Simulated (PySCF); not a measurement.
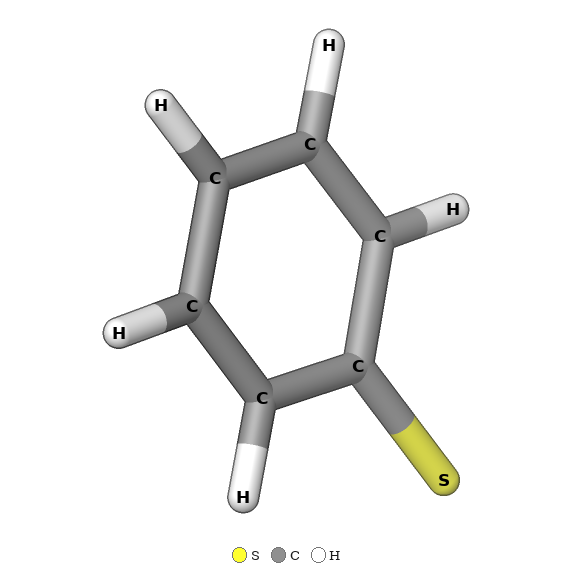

Charge −1, singlet. Computed geometry: GFN2-xTB optimisation. No frequency run is at hand to confirm it as a minimum. Properties computed with ωB97X-D/def2-SVPD, gas phase (PySCF 2.14.0).

**What is the mean static polarisability?**

112.4 bohr³.

**What is the HOMO energy (Kohn–Sham orbital)?**

−2.18 eV.

The TDDFT wB97X-D/def2-SVPD run behind this (12 atoms in its input) took 23 s of wall time on one thread (processor not recorded).
